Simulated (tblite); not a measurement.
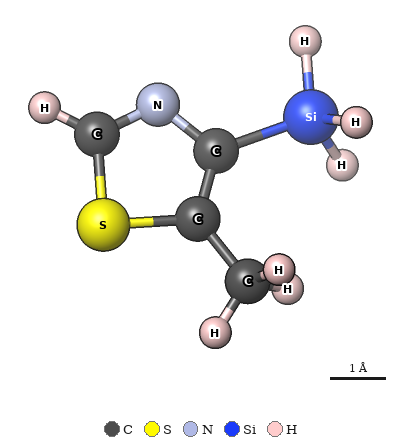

The structure as given in the input (ball-and-stick view, seen at a tilt).

# Geometry relaxation, with input and output: C₄H₇NSSi

C₄H₇NSSi, computed with GFN2-xTB geometry optimisation, gas phase (tblite 0.8.0).

**Input**
```
{"job": {"xc": "GFN2-xTB", "basis": "xTB", "kind": "relax"}, "charge": 0, "multiplicity": 1}
C     -0.349200     1.890900     0.106200
C      0.530100     0.700000    -0.017500
S      2.256800     0.841000    -0.130700
C      2.331800    -0.895300    -0.204600
N      1.202000    -1.487000    -0.149600
C      0.160700    -0.615200    -0.043800
Si    -1.588500    -1.291900     0.057900
H     -0.740500     1.967800     1.151000
H      0.219300     2.814900    -0.137400
H     -1.219200     1.789400    -0.586400
H      3.276400    -1.395000    -0.289900
H     -1.522300    -2.745700    -0.008800
H     -2.365400    -0.738600    -1.058100
H     -2.190200    -0.836900     1.316500
```

The first line tells a small driver script what to run in tblite; the rest is the geometry in Å.

Run on 1 CPU thread, shared host.

Launch command:
```bash
OMP_NUM_THREADS=1 python <driver script> task.json out
```

**The program's output**
```
step      E/eV     max force
  0    -544.80958    0.851
  1    -544.83403    0.440
  2    -544.84309    0.248
  3    -544.84410    0.146
  4    -544.84471    0.046
  5    -544.84477    0.023
  6    -544.84481    0.017
  7    -544.84483    0.011
  8    -544.84484    0.009
  9    -544.84485    0.010
 10    -544.84486    0.010
 11    -544.84487    0.006
 12    -544.84487    0.007
 13    -544.84488    0.011
 14    -544.84489    0.016
 15    -544.84492    0.019
 16    -544.84496    0.018
 17    -544.84501    0.022
 18    -544.84506    0.022
 19    -544.84511    0.022
 20    -544.84517    0.024
 21    -544.84523    0.030
 22    -544.84531    0.026
 23    -544.84539    0.023
 24    -544.84546    0.025
 25    -544.84552    0.026
 26    -544.84559    0.033
 27    -544.84566    0.029
 28    -544.84572    0.021
 29    -544.84577    0.021
 30    -544.84583    0.023
 31    -544.84593    0.039
 32    -544.84607    0.046
 33    -544.84614    0.063
 34    -544.84632    0.037
 35    -544.84641    0.030
 36    -544.84662    0.034
 37    -544.84677    0.043
 38    -544.84721    0.059
 39    -544.84758    0.059
 40    -544.84768    0.127
 41    -544.84823    0.046
 42    -544.84850    0.046
 43    -544.84903    0.136
 44    -544.84974    0.062
 45    -544.85011    0.048
 46    -544.85017    0.159
 47    -544.85083    0.040
 48    -544.85104    0.043
 49    -544.85158    0.106
 50    -544.85193    0.046
 51    -544.85211    0.033
 52    -544.85239    0.042
 53    -544.85261    0.044
 54    -544.85297    0.063
 55    -544.85329    0.059
 56    -544.85356    0.043
 57    -544.85380    0.044
 58    -544.85408    0.065
 59    -544.85444    0.055
 60    -544.85476    0.033
 61    -544.85484    0.032
 62    -544.85501    0.025
 63    -544.85510    0.038
 64    -544.85519    0.016
 65    -544.85524    0.016
 66    -544.85530    0.016
 67    -544.85538    0.023
 68    -544.85545    0.024
 69    -544.85552    0.022
 70    -544.85557    0.016
 71    -544.85561    0.018
 72    -544.85566    0.024
 73    -544.85570    0.022
 74    -544.85574    0.022
 75    -544.85577    0.022
 76    -544.85581    0.025
 77    -544.85587    0.026
 78    -544.85593    0.023
 79    -544.85600    0.019
 80    -544.85603    0.015
 81    -544.85607    0.018
 82    -544.85609    0.015
 83    -544.85611    0.015
 84    -544.85612    0.010
 85    -544.85613    0.010
 86    -544.85615    0.014
 87    -544.85617    0.013
 88    -544.85618    0.009
 89    -544.85619    0.006
 90    -544.85619    0.007
 91    -544.85620    0.007
 92    -544.85620    0.006
 93    -544.85621    0.006
 94    -544.85621    0.006
 95    -544.85622    0.005
 96    -544.85622    0.004
 97    -544.85622    0.004
```

**Trajectory as extended XYZ (Å, eV, eV/Å), 12 frames, from step=0 to step=97**
```
14
Properties=species:S:1:pos:R:3:forces:R:3 step=0 energy=-544.80958
C    -0.3492    1.8909    0.1062   -0.3520   0.3970   0.0560
C     0.5301    0.7000   -0.0175   -0.0550   0.0400   0.0090
S     2.2568    0.8410   -0.1307    0.0040   0.0030   0.0010
C     2.3318   -0.8953   -0.2046   -0.0030  -0.0030   0.0010
N     1.2020   -1.4870   -0.1496    0.0020  -0.0020   0.0000
C     0.1607   -0.6152   -0.0438    0.0050  -0.0010  -0.0010
Si   -1.5885   -1.2919    0.0579    0.0020   0.0000  -0.0040
H    -0.7405    1.9678    1.1510    0.2570   0.0200  -0.8010
H     0.2193    2.8149   -0.1374   -0.4870  -0.5970   0.1870
H    -1.2192    1.7894   -0.5864    0.6290   0.1530   0.5520
H     3.2764   -1.3950   -0.2899   -0.0020  -0.0020   0.0000
H    -1.5223   -2.7457   -0.0088    0.0010  -0.0030   0.0000
H    -2.3654   -0.7386   -1.0581    0.0000  -0.0030   0.0000
H    -2.1902   -0.8369    1.3165   -0.0010  -0.0020   0.0000
14
Properties=species:S:1:pos:R:3:forces:R:3 step=8 energy=-544.84484
C    -0.3491    1.8907    0.1065    0.0010   0.0020   0.0000
C     0.5295    0.6998   -0.0169   -0.0030   0.0010   0.0010
S     2.2565    0.8417   -0.1302   -0.0070  -0.0050   0.0020
C     2.3310   -0.8945   -0.2044    0.0070  -0.0050   0.0000
N     1.2019   -1.4869   -0.1496   -0.0050   0.0030   0.0000
C     0.1603   -0.6153   -0.0437   -0.0010   0.0050   0.0000
Si   -1.5890   -1.2924    0.0576    0.0050  -0.0010  -0.0010
H    -0.7336    1.9737    1.1238    0.0040   0.0060   0.0020
H     0.1979    2.7996   -0.1310   -0.0030   0.0030  -0.0040
H    -1.2006    1.7992   -0.5663   -0.0020   0.0010   0.0030
H     3.2753   -1.3945   -0.2899    0.0080  -0.0040  -0.0010
H    -1.5221   -2.7462   -0.0088    0.0000  -0.0030   0.0000
H    -2.3657   -0.7390   -1.0583   -0.0020  -0.0020  -0.0010
H    -2.1905   -0.8374    1.3163   -0.0020  -0.0020   0.0000
14
Properties=species:S:1:pos:R:3:forces:R:3 step=17 energy=-544.84501
C    -0.3479    1.8950    0.1075    0.0080   0.0000   0.0000
C     0.5295    0.7024   -0.0155   -0.0100  -0.0040   0.0010
S     2.2578    0.8407   -0.1254   -0.0160  -0.0080   0.0000
C     2.3299   -0.8963   -0.2029    0.0000   0.0100  -0.0010
N     1.1990   -1.4855   -0.1504    0.0060  -0.0020  -0.0020
C     0.1586   -0.6122   -0.0447    0.0060  -0.0060   0.0000
Si   -1.5881   -1.2967    0.0548    0.0080   0.0070  -0.0010
H    -0.7215    1.9883    1.1282    0.0070  -0.0030  -0.0010
H     0.1968    2.8017   -0.1430    0.0040   0.0040  -0.0060
H    -1.2068    1.7996   -0.5555    0.0050  -0.0090   0.0070
H     3.2735   -1.3983   -0.2894   -0.0090   0.0060   0.0040
H    -1.5198   -2.7501   -0.0108    0.0080  -0.0060  -0.0030
H    -2.3666   -0.7457   -1.0597   -0.0090   0.0050  -0.0190
H    -2.1925   -0.8446    1.3119   -0.0080   0.0050   0.0190
14
Properties=species:S:1:pos:R:3:forces:R:3 step=26 energy=-544.84559
C    -0.3399    1.9071    0.1121   -0.0040  -0.0060   0.0010
C     0.5254    0.7061   -0.0099    0.0040  -0.0010  -0.0030
S     2.2550    0.8397   -0.1099   -0.0090  -0.0120  -0.0050
C     2.3220   -0.8964   -0.1977   -0.0010   0.0010   0.0030
N     1.1890   -1.4821   -0.1539    0.0030  -0.0050   0.0030
C     0.1497   -0.6070   -0.0478    0.0180   0.0020   0.0000
Si   -1.5926   -1.3061    0.0449    0.0310   0.0120  -0.0020
H    -0.6651    2.0389    1.1450    0.0000  -0.0030   0.0010
H     0.1970    2.8021   -0.1937   -0.0030  -0.0100  -0.0050
H    -1.2267    1.7916   -0.5086   -0.0130   0.0000   0.0090
H     3.2641   -1.4014   -0.2824   -0.0060   0.0060   0.0030
H    -1.5007   -2.7584   -0.0222    0.0000  -0.0070  -0.0030
H    -2.3726   -0.7681   -1.0751   -0.0100   0.0120  -0.0040
H    -2.2029   -0.8676    1.3043   -0.0110   0.0110   0.0040
14
Properties=species:S:1:pos:R:3:forces:R:3 step=35 energy=-544.84641
C    -0.3366    1.9119    0.1175   -0.0020  -0.0080   0.0030
C     0.5217    0.7062   -0.0083    0.0030   0.0050  -0.0010
S     2.2522    0.8383   -0.1007    0.0090  -0.0100   0.0000
C     2.3190   -0.8979   -0.1892   -0.0010   0.0070  -0.0030
N     1.1856   -1.4828   -0.1522   -0.0020   0.0060   0.0030
C     0.1466   -0.6063   -0.0502    0.0010   0.0070   0.0010
Si   -1.5936   -1.3095    0.0322    0.0020  -0.0020  -0.0020
H    -0.5971    2.0883    1.1620    0.0240   0.0030   0.0110
H     0.1850    2.7893   -0.2583   -0.0260   0.0070   0.0030
H    -1.2629    1.7775   -0.4378    0.0050  -0.0240  -0.0170
H     3.2614   -1.4032   -0.2698   -0.0060   0.0070   0.0030
H    -1.4784   -2.7598   -0.0399   -0.0200  -0.0100   0.0010
H    -2.3801   -0.7764   -1.0861    0.0080   0.0100  -0.0110
H    -2.2208   -0.8774    1.2859    0.0060   0.0030   0.0070
14
Properties=species:S:1:pos:R:3:forces:R:3 step=44 energy=-544.84974
C    -0.3343    1.9115    0.1289    0.0120  -0.0100   0.0090
C     0.5234    0.7079   -0.0091   -0.0210   0.0050  -0.0010
S     2.2530    0.8389   -0.0892    0.0350  -0.0500   0.0090
C     2.3169   -0.8997   -0.1710    0.0260   0.0300  -0.0070
N     1.1829   -1.4830   -0.1432    0.0230   0.0280   0.0010
C     0.1454   -0.6036   -0.0521   -0.0090   0.0030  -0.0080
Si   -1.5942   -1.3100    0.0046   -0.0230  -0.0050   0.0020
H    -0.4414    2.1738    1.1823   -0.0200   0.0210   0.0070
H     0.1031    2.7638   -0.3869    0.0080  -0.0140  -0.0120
H    -1.3222    1.7120   -0.2784   -0.0330  -0.0060   0.0040
H     3.2607   -1.4037   -0.2389   -0.0040  -0.0060  -0.0050
H    -1.4767   -2.7607   -0.0750   -0.0210   0.0140   0.0010
H    -2.3711   -0.7661   -1.1152    0.0160  -0.0020  -0.0260
H    -2.2435   -0.8826    1.2482    0.0120  -0.0070   0.0260
14
Properties=species:S:1:pos:R:3:forces:R:3 step=52 energy=-544.85239
C    -0.3373    1.9069    0.1390    0.0030   0.0110   0.0050
C     0.5261    0.7083   -0.0059   -0.0220  -0.0100   0.0340
S     2.2589    0.8382   -0.0754   -0.0150  -0.0160   0.0110
C     2.3220   -0.8997   -0.1610   -0.0030   0.0140   0.0010
N     1.1870   -1.4817   -0.1408    0.0040  -0.0010  -0.0170
C     0.1482   -0.6028   -0.0557   -0.0030  -0.0140   0.0130
Si   -1.5973   -1.3023   -0.0130    0.0110  -0.0110  -0.0030
H    -0.3482    2.2419    1.1781    0.0110   0.0030  -0.0220
H     0.0314    2.7278   -0.4739   -0.0070  -0.0090  -0.0050
H    -1.3575    1.6663   -0.1532    0.0180   0.0020  -0.0070
H     3.2647   -1.4075   -0.2217   -0.0130   0.0120  -0.0080
H    -1.5003   -2.7541   -0.0979    0.0000   0.0080   0.0000
H    -2.3489   -0.7552   -1.1506    0.0050   0.0030   0.0270
H    -2.2470   -0.8877    1.2371    0.0110   0.0070  -0.0300
14
Properties=species:S:1:pos:R:3:forces:R:3 step=61 energy=-544.85484
C    -0.3363    1.9082    0.1501   -0.0080   0.0140   0.0050
C     0.5202    0.7028    0.0239   -0.0010   0.0020  -0.0040
S     2.2533    0.8365   -0.0333    0.0030  -0.0050   0.0000
C     2.3198   -0.8978   -0.1560    0.0060   0.0050   0.0240
N     1.1864   -1.4830   -0.1510    0.0060   0.0040  -0.0030
C     0.1456   -0.6078   -0.0518    0.0020   0.0000  -0.0070
Si   -1.5976   -1.3106   -0.0327    0.0000   0.0090   0.0010
H    -0.2547    2.3324    1.1526    0.0050  -0.0080  -0.0270
H    -0.0280    2.6731   -0.5627   -0.0190  -0.0170   0.0200
H    -1.3764    1.6450   -0.0322    0.0260   0.0010   0.0010
H     3.2646   -1.4006   -0.2207   -0.0030  -0.0040  -0.0120
H    -1.5061   -2.7623   -0.1233    0.0020   0.0160   0.0000
H    -2.3373   -0.7482   -1.1694   -0.0060  -0.0080   0.0040
H    -2.2515   -0.8893    1.2116   -0.0120  -0.0090  -0.0020
14
Properties=species:S:1:pos:R:3:forces:R:3 step=70 energy=-544.85557
C    -0.3358    1.9054    0.1552   -0.0040   0.0040  -0.0010
C     0.5225    0.7017    0.0317    0.0060   0.0000   0.0130
S     2.2560    0.8362   -0.0105    0.0030  -0.0070  -0.0140
C     2.3230   -0.8973   -0.1463    0.0000  -0.0010  -0.0020
N     1.1896   -1.4828   -0.1525   -0.0060   0.0060  -0.0100
C     0.1480   -0.6082   -0.0535   -0.0020   0.0050   0.0060
Si   -1.5982   -1.3055   -0.0429    0.0000  -0.0020  -0.0020
H    -0.2029    2.3731    1.1318   -0.0010  -0.0060  -0.0130
H    -0.0761    2.6414   -0.6054   -0.0050  -0.0030   0.0070
H    -1.3801    1.6249    0.0387    0.0010   0.0100   0.0070
H     3.2673   -1.3993   -0.2222   -0.0010  -0.0030   0.0140
H    -1.5105   -2.7563   -0.1373    0.0080  -0.0050   0.0000
H    -2.3368   -0.7428   -1.1793    0.0000   0.0030  -0.0070
H    -2.2642   -0.8919    1.1977    0.0040   0.0000   0.0040
14
Properties=species:S:1:pos:R:3:forces:R:3 step=79 energy=-544.85600
C    -0.3354    1.9064    0.1616    0.0040   0.0010   0.0020
C     0.5240    0.7033    0.0398    0.0040  -0.0060  -0.0020
S     2.2582    0.8338    0.0004   -0.0070  -0.0030  -0.0060
C     2.3214   -0.8994   -0.1434    0.0010   0.0010   0.0170
N     1.1866   -1.4817   -0.1558   -0.0010   0.0030   0.0010
C     0.1469   -0.6052   -0.0541    0.0000  -0.0010  -0.0050
Si   -1.5987   -1.3040   -0.0548    0.0030  -0.0020   0.0020
H    -0.1543    2.4128    1.1104    0.0000   0.0010  -0.0190
H    -0.1234    2.6121   -0.6418    0.0000   0.0010   0.0160
H    -1.3818    1.6150    0.1109   -0.0030   0.0090   0.0050
H     3.2649   -1.4044   -0.2089   -0.0030   0.0010  -0.0060
H    -1.5020   -2.7540   -0.1518    0.0000  -0.0060  -0.0040
H    -2.3340   -0.7390   -1.1923    0.0020   0.0000  -0.0030
H    -2.2705   -0.8974    1.1850    0.0010   0.0020   0.0030
14
Properties=species:S:1:pos:R:3:forces:R:3 step=88 energy=-544.85618
C    -0.3348    1.9087    0.1648    0.0080  -0.0030   0.0020
C     0.5225    0.7038    0.0428    0.0050  -0.0040  -0.0030
S     2.2572    0.8324    0.0082   -0.0050   0.0000  -0.0030
C     2.3195   -0.9007   -0.1369    0.0000   0.0050  -0.0010
N     1.1841   -1.4817   -0.1548    0.0000   0.0060  -0.0010
C     0.1450   -0.6043   -0.0550   -0.0010  -0.0010   0.0030
Si   -1.5989   -1.3063   -0.0621    0.0020   0.0000   0.0010
H    -0.1213    2.4385    1.0933   -0.0030  -0.0010   0.0020
H    -0.1508    2.5968   -0.6603    0.0010  -0.0040  -0.0030
H    -1.3822    1.6166    0.1560    0.0020   0.0050   0.0020
H     3.2624   -1.4065   -0.2048   -0.0010   0.0020   0.0020
H    -1.4968   -2.7559   -0.1631   -0.0040  -0.0030  -0.0010
H    -2.3313   -0.7402   -1.2007   -0.0020   0.0000  -0.0030
H    -2.2728   -0.9027    1.1776   -0.0030  -0.0020   0.0010
14
Properties=species:S:1:pos:R:3:forces:R:3 step=97 energy=-544.85622
C    -0.3339    1.9091    0.1661    0.0010  -0.0030  -0.0020
C     0.5220    0.7034    0.0440    0.0010  -0.0020  -0.0010
S     2.2564    0.8332    0.0089   -0.0010  -0.0010   0.0000
C     2.3194   -0.8997   -0.1358    0.0000   0.0000  -0.0020
N     1.1844   -1.4813   -0.1540    0.0010   0.0000   0.0000
C     0.1446   -0.6046   -0.0542    0.0000  -0.0010   0.0020
Si   -1.5992   -1.3073   -0.0641    0.0000   0.0000   0.0000
H    -0.1110    2.4451    1.0886   -0.0010   0.0030   0.0010
H    -0.1575    2.5903   -0.6663    0.0000   0.0020   0.0000
H    -1.3816    1.6181    0.1695    0.0000   0.0000   0.0010
H     3.2626   -1.4050   -0.2027    0.0010   0.0000   0.0010
H    -1.4991   -2.7570   -0.1669    0.0000   0.0000   0.0000
H    -2.3304   -0.7405   -1.2033    0.0000   0.0010   0.0000
H    -2.2749   -0.9054    1.1753   -0.0010  -0.0010   0.0000
```

**Summary**

- outcome: converged
- total energy: −544.8562 eV
- wall time: 0.6 s
- peak memory: 0.2 GiB

Hardware: one thread of Arm Neoverse V1. The machine was shared with other jobs.
